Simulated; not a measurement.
# Offsets and T(E) for GaN/AlN, part 4 of 6

Wanted: offsets, T(E) and decay with thickness for GaN/AlN. The lead is GaN zinc blende(001) and the layer set into it AlN zinc blende(001), on a common net of side 3.217 Å (+0.0 % and +3.4 % against typed lattice constants near PBE's). Layer spacings come from each crystal relaxed along the normal on that net, and the joins take bond lengths estimated from both crystals. The first steps treat the bulk crystals alone. A measured valence offset exists (0.60 eV, GaN higher) and is compared at the end.

PBE DFT, plane waves, PAW files (the session's first sound run).

So far. Step 10 (T(E) of the stack, stack GaN 16 / AlN 10, barrier …): At the listed wavevectors the lead's channels close after +0.06 eV and open again at +1.62 eV (grid energies). At +1.82 eV, 0.2 eV over the upper of these grid energies, the mean transmission is 0.019, and at -0.14 eV it is 0.073. In the worse lead the potential repeats within 1.5 meV, which the program lets pass.

### Step 11. T(E) of the stack, stack GaN 16 / AlN 12, barrier thickness 12.75 Å

Level of this step: PBE DFT, plane waves, PAW files; ballistic transmission by layer matching, the first crystal as both leads.

System of this step: GaN (16) / AlN (12). The cell holds 28 atoms: 8 Ga, 14 N and 6 Al. Its edges and angles: a = 3.217 Å, b = 3.217 Å, c = 30.891 Å, α = 90.0°, β = 90.0°, γ = 90.0°. Regions: 0: GaN, 16 atoms (8 Ga and 8 N); 1: AlN, 12 atoms (6 Al and 6 N). The structure's axis is c.

A thicker layer on the same net, with the same lead.

Input file input.yaml:

```yaml
crystal:
  lattice:
    - [3.2173358544, 0.0, 0.0]
    - [0.0, 3.2173358544, 0.0]
    - [0.0, 0.0, 30.8912194891]
  atoms:
    - { symbol: Ga, position: [0.0, 0.0, 0.0] }
    - { symbol: "N", position: [0.5, 0.0, 0.0367977046] }
    - { symbol: Ga, position: [0.5, 0.5, 0.0735954092] }
    - { symbol: "N", position: [0.0, 0.5, 0.1103931138] }
    - { symbol: Ga, position: [0.0, 0.0, 0.1471908184] }
    - { symbol: "N", position: [0.5, 0.0, 0.183988523] }
    - { symbol: Ga, position: [0.5, 0.5, 0.2207862276] }
    - { symbol: "N", position: [0.0, 0.5, 0.2575839322] }
    - { symbol: Ga, position: [0.0, 0.0, 0.2943816368] }
    - { symbol: "N", position: [0.5, 0.0, 0.3311793414] }
    - { symbol: Ga, position: [0.5, 0.5, 0.367977046] }
    - { symbol: "N", position: [0.0, 0.5, 0.4047747506] }
    - { symbol: Ga, position: [0.0, 0.0, 0.4415724552] }
    - { symbol: "N", position: [0.5, 0.0, 0.4783701598] }
    - { symbol: Ga, position: [0.5, 0.5, 0.5151678644] }
    - { symbol: "N", position: [0.0, 0.5, 0.5519655691] }
    - { symbol: Al, position: [0.0, 0.0, 0.5872255522] }
    - { symbol: "N", position: [0.5, 0.0, 0.6214928498] }
    - { symbol: Al, position: [0.5, 0.5, 0.6557601475] }
    - { symbol: "N", position: [0.0, 0.5, 0.6900274452] }
    - { symbol: Al, position: [0.0, 0.0, 0.7242947428] }
    - { symbol: "N", position: [0.5, 0.0, 0.7585620405] }
    - { symbol: Al, position: [0.5, 0.5, 0.7928293381] }
    - { symbol: "N", position: [0.0, 0.5, 0.8270966358] }
    - { symbol: Al, position: [0.0, 0.0, 0.8613639335] }
    - { symbol: "N", position: [0.5, 0.0, 0.8956312311] }
    - { symbol: Al, position: [0.5, 0.5, 0.9298985288] }
    - { symbol: "N", position: [0.0, 0.5, 0.9641658264] }
kpoints:
  mp_grid: { grid: [8, 8, 1] }
scf:
  occupations: { method: fixed }
  max_iter: 120
hamiltonian:
  xc: pbe
output:
  eigenvalues: true
  transmission:
    leads: [[7, 9]]
    kpoints: [[0.0, 0.0]]
    e_range: [-1.5, 3.5]
    de: 0.06
  write_potential: true
  write_density: true
  volumetric_format: npy
```

Run with:

```sh
$ dft run input.yaml --threads 8 --pin off --max-ram 20480MiB --backend cpu --events-out ev --progress --plain --runs-dir out
```

Numbers of over 12 decimals in the logs are rounded to 6 here.

The program printed:

```text
[...]
Crystal: 28 atoms, lattice volume = 319.763 Å³
Basis set: ecut = 420 eV, 6223 PW (Γ)
Bands: 124, of which v1, the nominal top of the filled ones, is band 96 counted from 1 (95 counted from 0)
Symmetry: 4 space group operations
[...]
k-points: 25 of 64
[...]
k-point 24: bands = [... 92 lower, 5.9616, 5.9659, 5.9676, 5.9873, 11.2144, 11.2938, 11.8787, 11.9388, ... 24 higher]
--- Transmission ---
  basis      : 89 plane waves across, 39 finite elements along
  points     : 1, as listed
[...]
channels       : 0.000000e0 a spin
[...]
slowest decay  : 0.1184 /Å at (0.0000, 0.0000)
  junction   : crystal 0 to crystal 0, 9.04 to 37.65 Å
    transmission   : 0.000000e0 a spin
[...]
[key lines of the parts left out:]
SCF converged after 7 iterations
Free energy (F): -38888.297669 eV
Fermi energy:    8.387465 eV
```

Elapsed: 17 s, on 8 threads of Arm Neoverse V2, shared host; peak memory 2 GiB; 2.2 min of CPU time.

One spin. Table of transmission, mean over the listed wavevectors by energy, zero at the highest filled level on the SCF mesh:

```tsv
energy (eV)	transmission, mean over the listed wavevectors
-1.500	2.81
-1.080	2.68
-1.020	2.03
-0.480	0.0990
0.000	0.0153
0.480	0
1.020	0
1.500	0
1.980	0.0146
2.520	0.0788
3.000	0.300
```

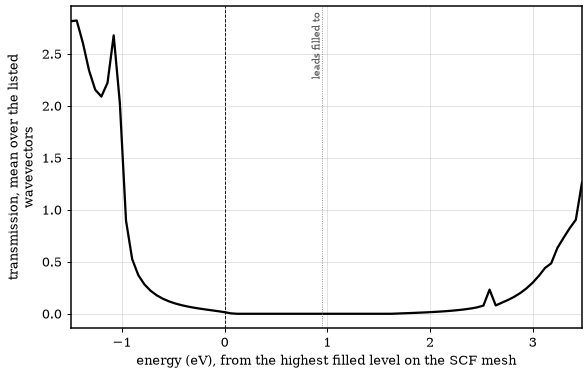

Transmission, mean over the listed wavevectors, plotted against energy.

At the listed wavevectors the lead's channels close after +0.06 eV and open again at +1.62 eV (grid energies). At +1.82 eV, 0.2 eV over the upper of these grid energies, the mean transmission is 0.0076, and at -0.14 eV it is 0.035. In the worse lead the potential repeats within 1.5 meV, which the program lets pass.

### Step 12. Transmission through the layer, stack GaN 16 / AlN 14, barrier thickness 14.87 Å

System of this step: GaN (16) / AlN (14). The cell holds 30 atoms: 8 Ga, 15 N and 7 Al. Its edges and angles: a = 3.217 Å, b = 3.217 Å, c = 33.087 Å, α = 87.2°, β = 87.2°, γ = 90.0°. Regions: 0: GaN, 16 atoms (8 Ga and 8 N); 1: AlN, 14 atoms (7 Al and 7 N). The structure's axis is c.

A thicker layer on the same net, with the same lead.

Input file input.yaml:

```yaml
crystal:
  lattice:
    - [3.2173358544, 0.0, 0.0]
    - [0.0, 3.2173358544, 0.0]
    - [1.6086679272, 1.6086679272, 33.0083367159]
  atoms:
    - { symbol: Ga, position: [0.0, 0.0, 0.0] }
    - { symbol: "N", position: [0.4827812292, -0.0172187708, 0.0344375416] }
    - { symbol: Ga, position: [0.4655624584, 0.4655624584, 0.0688750832] }
    - { symbol: "N", position: [-0.0516563124, 0.4483436876, 0.1033126249] }
    - { symbol: Ga, position: [-0.0688750832, -0.0688750832, 0.1377501665] }
    - { symbol: "N", position: [0.4139061459, -0.0860938541, 0.1721877081] }
    - { symbol: Ga, position: [0.3966873751, 0.3966873751, 0.2066252497] }
    - { symbol: "N", position: [-0.1205313957, 0.3794686043, 0.2410627914] }
    - { symbol: Ga, position: [-0.1377501665, -0.1377501665, 0.275500333] }
    - { symbol: "N", position: [0.3450310627, -0.1549689373, 0.3099378746] }
    - { symbol: Ga, position: [0.3278122919, 0.3278122919, 0.3443754162] }
    - { symbol: "N", position: [-0.1894064789, 0.3105935211, 0.3788129579] }
    - { symbol: Ga, position: [-0.2066252497, -0.2066252497, 0.4132504995] }
    - { symbol: "N", position: [0.2761559794, -0.2238440206, 0.4476880411] }
    - { symbol: Ga, position: [0.2589372086, 0.2589372086, 0.4821255827] }
    - { symbol: "N", position: [-0.2582815622, 0.2417184378, 0.5165631244] }
    - { symbol: Al, position: [-0.2747807861, -0.2747807861, 0.5495615722] }
    - { symbol: "N", position: [0.2091844978, -0.2908155022, 0.5816310043] }
    - { symbol: Al, position: [0.1931497818, 0.1931497818, 0.6137004364] }
    - { symbol: "N", position: [-0.3228849343, 0.1771150657, 0.6457698685] }
    - { symbol: Al, position: [-0.3389196503, -0.3389196503, 0.6778393006] }
    - { symbol: "N", position: [0.1450456336, -0.3549543664, 0.7099087328] }
    - { symbol: Al, position: [0.1290109176, 0.1290109176, 0.7419781649] }
    - { symbol: "N", position: [-0.3870237985, 0.1129762015, 0.774047597] }
    - { symbol: Al, position: [-0.4030585145, -0.4030585145, 0.8061170291] }
    - { symbol: "N", position: [0.0809067694, -0.4190932306, 0.8381864612] }
    - { symbol: Al, position: [0.0648720533, 0.0648720533, 0.8702558933] }
    - { symbol: "N", position: [-0.4511626627, 0.0488373373, 0.9023253254] }
    - { symbol: Al, position: [-0.4671973788, -0.4671973788, 0.9343947575] }
    - { symbol: "N", position: [0.0167679052, -0.4832320948, 0.9664641896] }
kpoints:
  mp_grid: { grid: [8, 8, 1] }
scf:
  occupations: { method: fixed }
  max_iter: 120
hamiltonian:
  xc: pbe
output:
  eigenvalues: true
  transmission:
    leads: [[7, 9]]
    kpoints: [[0.0, 0.0]]
    e_range: [-1.5, 3.5]
    de: 0.06
  write_potential: true
  write_density: true
  volumetric_format: npy
```

The program printed:

```text
[...]
Crystal: 30 atoms, lattice volume = 341.678 Å³
Basis set: ecut = 420 eV, 6659 PW (Γ)
Bands: 130, of which v1, the nominal top of the filled ones, is band 100 counted from 1 (99 counted from 0)
Symmetry: 1 space group operations
k-points: 34 of 64 (time reversal used)
[...]
k-point 33: bands = [... 96 lower, 5.8889, 5.9015, 5.9057, 5.9189, 11.1278, 11.1610, 11.6136, 11.7267, ... 26 higher]
--- Transmission ---
  basis      : 89 plane waves across, 44 finite elements along
  points     : 1, as listed
[...]
channels       : 0.000000e0 a spin
[...]
slowest decay  : 0.1184 /Å at (0.0000, 0.0000)
  junction   : crystal 0 to crystal 0, 9.04 to 39.77 Å
    transmission   : 0.000000e0 a spin
[...]
[key lines of the parts left out:]
SCF converged after 7 iterations
Free energy (F): -39812.472703 eV
Fermi energy:    8.316956 eV
```

Run time: 27 s. Hardware: 8 threads; peak memory 2.5 GiB.

One spin. Transmission, mean over the listed wavevectors against energy, zero at the highest filled level on the SCF mesh:

```tsv
energy (eV)	transmission, mean over the listed wavevectors
-1.5000	2.14
-1.3200	2.75
-1.2600	2.41
-1.0200	2.85
-0.7800	0.264
-0.4800	0.0620
-0.2400	0.0250
0.0000	0.00666
0.2400	0
0.4800	0
0.7200	0
1.0200	0
1.2600	0
1.5000	0
1.7400	0.00161
1.9800	0.00551
2.2200	0.0120
2.5200	0.00370
2.7600	0.0956
3.0000	0.262
3.2400	0.708
```

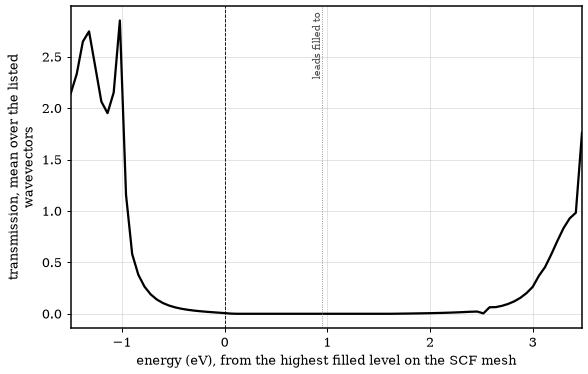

Transmission, mean over the listed wavevectors, plotted against energy.

At the listed wavevectors the lead's channels close after +0.06 eV and open again at +1.62 eV (grid energies). At +1.82 eV, 0.2 eV over the upper of these grid energies, the mean transmission is 0.0028, and at -0.14 eV it is 0.017. In the worse lead the potential repeats within 1.4 meV, which the program lets pass.

### Step 13. T(E) of the stack, stack GaN 16 / AlN 16, barrier thickness 16.99 Å

System of this step: GaN (16) / AlN (16). The cell holds 32 atoms: 8 Ga, 16 N and 8 Al. Cell: a = 3.217 Å, b = 3.217 Å, c = 35.125 Å, α = 90.0°, β = 90.0°, γ = 90.0°. Regions: 0: GaN, 16 atoms (8 Ga and 8 N); 1: AlN, 16 atoms (8 Al and 8 N). The structure's axis is c.

A thicker layer on the same net, with the same lead.

Input file input.yaml:

```yaml
crystal:
  lattice:
    - [3.2173358544, 0.0, 0.0]
    - [0.0, 3.2173358544, 0.0]
    - [0.0, 0.0, 35.1254539426]
  atoms:
    - { symbol: Ga, position: [0.0, 0.0, 0.0] }
    - { symbol: "N", position: [0.5, 0.0, 0.032361887] }
    - { symbol: Ga, position: [0.5, 0.5, 0.0647237739] }
    - { symbol: "N", position: [0.0, 0.5, 0.0970856609] }
    - { symbol: Ga, position: [0.0, 0.0, 0.1294475478] }
    - { symbol: "N", position: [0.5, 0.0, 0.1618094348] }
    - { symbol: Ga, position: [0.5, 0.5, 0.1941713217] }
    - { symbol: "N", position: [0.0, 0.5, 0.2265332087] }
    - { symbol: Ga, position: [0.0, 0.0, 0.2588950956] }
    - { symbol: "N", position: [0.5, 0.0, 0.2912569826] }
    - { symbol: Ga, position: [0.5, 0.5, 0.3236188695] }
    - { symbol: "N", position: [0.0, 0.5, 0.3559807565] }
    - { symbol: Ga, position: [0.0, 0.0, 0.3883426434] }
    - { symbol: "N", position: [0.5, 0.0, 0.4207045304] }
    - { symbol: Ga, position: [0.5, 0.5, 0.4530664173] }
    - { symbol: "N", position: [0.0, 0.5, 0.4854283043] }
    - { symbol: Al, position: [0.0, 0.0, 0.516437836] }
    - { symbol: "N", position: [0.5, 0.0, 0.5465743465] }
    - { symbol: Al, position: [0.5, 0.5, 0.5767108571] }
    - { symbol: "N", position: [0.0, 0.5, 0.6068473676] }
    - { symbol: Al, position: [0.0, 0.0, 0.6369838782] }
    - { symbol: "N", position: [0.5, 0.0, 0.6671203887] }
    - { symbol: Al, position: [0.5, 0.5, 0.6972568993] }
    - { symbol: "N", position: [0.0, 0.5, 0.7273934098] }
    - { symbol: Al, position: [0.0, 0.0, 0.7575299204] }
    - { symbol: "N", position: [0.5, 0.0, 0.7876664309] }
    - { symbol: Al, position: [0.5, 0.5, 0.8178029415] }
    - { symbol: "N", position: [0.0, 0.5, 0.847939452] }
    - { symbol: Al, position: [0.0, 0.0, 0.8780759626] }
    - { symbol: "N", position: [0.5, 0.0, 0.9082124731] }
    - { symbol: Al, position: [0.5, 0.5, 0.9383489837] }
    - { symbol: "N", position: [0.0, 0.5, 0.9684854942] }
kpoints:
  mp_grid: { grid: [8, 8, 1] }
scf:
  occupations: { method: fixed }
  max_iter: 120
hamiltonian:
  xc: pbe
output:
  eigenvalues: true
  dos: { projected: true, e_range: [-5, 7], de: 0.05 }
  transmission:
    leads: [[7, 9]]
    kpoints: [[0.0, 0.0]]
    e_range: [-1.5, 3.5]
    de: 0.06
  write_potential: true
  write_density: true
  volumetric_format: npy
checkpoint:
  write: b16.run
  compress: false
  write_wavefunctions: false
```

The program printed:

```text
[...]
Crystal: 32 atoms, lattice volume = 363.592 Å³
Basis set: ecut = 420 eV, 7101 PW (Γ)
Bands: 136, of which v1, the nominal top of the filled ones, is band 104 counted from 1 (103 counted from 0)
Symmetry: 4 space group operations
[...]
k-points: 25 of 64
[...]
k-point 24: bands = [... 100 lower, 5.8487, 5.8520, 5.8561, 5.8719, 11.0194, 11.0726, 11.5039, 11.5911, ... 28 higher]
--- Transmission ---
  basis      : 89 plane waves across, 45 finite elements along
  points     : 1, as listed
[...]
channels       : 0.000000e0 a spin
[...]
slowest decay  : 0.1184 /Å at (0.0000, 0.0000)
  junction   : crystal 0 to crystal 0, 9.04 to 41.89 Å
    transmission   : 0.000000e0 a spin
[...]
[key lines of the parts left out:]
SCF converged after 7 iterations
Free energy (F): -40736.647289 eV
Fermi energy:    8.254792 eV
```

Elapsed: 24 s, on 8 threads; peak memory 2.5 GiB.

At the listed wavevectors the lead's channels close after +0.06 eV and open again at +1.62 eV (grid energies). At +1.82 eV, 0.2 eV over the upper of these grid energies, the mean transmission is 0.0011, and at -0.14 eV it is 0.0080. In the worse lead the potential repeats within 1.3 meV, which the program lets pass.

### Step 14. The series together

Times are for 8 threads of Arm Neoverse V2, shared host. The series side by side:

```tsv
no.	barrier thickness (Å)	potential step in the lower lead (meV)	time	memory (GiB)
1	2.17	1.6	9.9 s	1.3
2	4.28	1.9	9.3 s	1.3
3	6.4	1.7	15 s	1.6
4	8.52	1.6	13 s	1.7
5	10.63	1.5	20 s	2.0
6	12.75	1.5	17 s	2.0
7	14.87	1.4	27 s	2.5
8	16.99	1.3	24 s	2.5
```

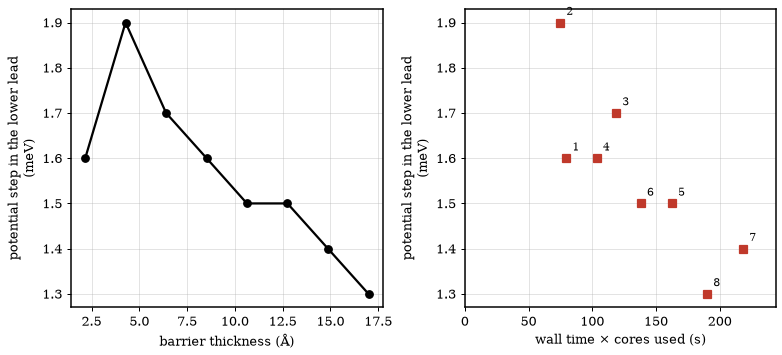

The series as plots; the last panel sets the first result against cost, with the runs numbered as in the table.

The runs together. Transmission, mean over the listed wavevectors against energy, zero at the highest filled level on the SCF mesh:

```tsv
energy (eV)	2.17	4.28	8.52	10.63	14.87	16.99
-1.500	2.29	2.21	2.35	2.56	2.14	2.27
-1.260	2.23	1.80	2.66	2.25	2.41	2.65
-1.140	2.20	1.60	2.07	2.67	1.95	1.86
-1.020	2.16	1.43	1.09	1.34	2.85	2.38
-0.480	1.87	0.889	0.263	0.159	0.0620	0.0391
0.000	0.831	0.393	0.0788	0.0345	0.00666	0.00292
0.480	0	0	0	0	0	0
1.020	0	0	0	0	0	0
1.500	0	0	0	0	0	0
1.980	0.798	0.455	0.0883	0.0340	0.00551	0.00237
2.520	0.880	0.647	0.236	0.110	0.00370	0.00701
2.880	0.894	0.723	0.377	0.287	0.155	0.107
3.000	0.891	0.743	0.444	0.365	0.262	0.256
```

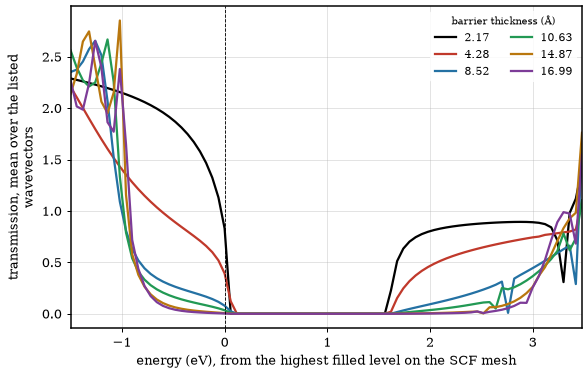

Transmission, mean over the listed wavevectors against energy.

### Step 15. Band offsets

This step: Band offsets by the line-up of averaged potentials, PBE DFT, plane waves, PAW files.

The middles of both crystals in the thickest stack are taken as bulk-like. The averaged potential there ties each bulk run's band edges to one scale.

Input file align.yaml:

```yaml
offset:
  left: { bulk: { run: GaN.run }, window: [6.228, 10.775], period: 2.2735 }
  right: { bulk: { run: AlN.run }, window: [23.986, 28.221], period: 2.1171 }
  interface: { run: b16.run, axis: 3 }
```

Run with:

```sh
$ dft align-bands align.yaml -- --threads 8 --pin off
```

The program printed:

```text
valence offset -0.723 eV, conduction offset +0.703 eV (right less left)
  left: levels by pbe on the potential of pbe; from 6.23 to 10.78 Å its average varies by 0.0017 eV and climbs by +0.0017; the bulk's density to 0.00 %
  right: levels by pbe on the potential of pbe; from 23.99 to 28.22 Å its average varies by 0.0022 eV and climbs by +0.0022; the bulk's density to 0.00 %
  line-up -0.0636 eV
```

It took 0.07 s on 8 threads.

This step gave:

```yaml
valence_band_offset: -0.7233 eV
conduction_band_offset: 0.7028 eV
line_up_of_the_mean_potentials: -0.06362 eV
climb_of_the_potential_across_the_left_window: 0.001719 eV
climb_of_the_potential_across_the_right_window: 0.002206 eV
```

The valence offset is -0.72 eV. Inside the windows the averaged potential varies by 0.0022 eV at most, within the program's limit of 0.03 eV. By hand: the valence edge lies +4.103 eV from the mean potential in the first crystal and +3.443 eV in the second, and the means differ by -0.064 eV across the join, so the offset is (+3.443) − (+4.103) + (-0.064) = -0.723 eV.

### Step 16. The alignment as a diagram

This step: Band alignment, PBE DFT, plane waves, PAW files.

No new run: the edges on one scale.

The band alignment (eV, zero at the valence edge of the left side):

```tsv
	conduction bottom	valence top
GaN (PBE)	1.54	0.00
AlN (PBE)	2.24	-0.72
```

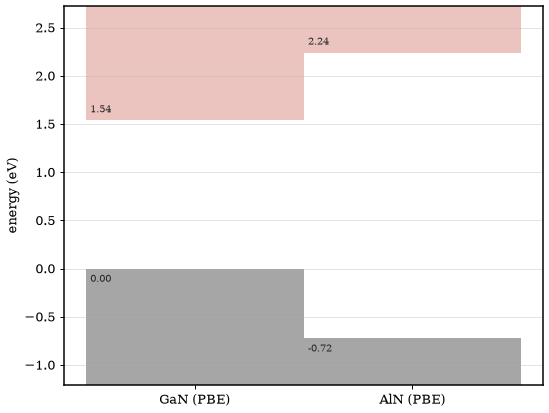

Band alignment. Shaded: valence and conduction bands.

[end of part 4 of 6]

[Logs are printed without paths, hosts, clocks, repeated set-up lines and the standing remarks that a program may print on its own settings, such as how far it seeks lower states.]

[Hosts, paths, dates, database ids (printed as entryN), source tags and the programs' standing remarks are cut or masked in the printed files.]
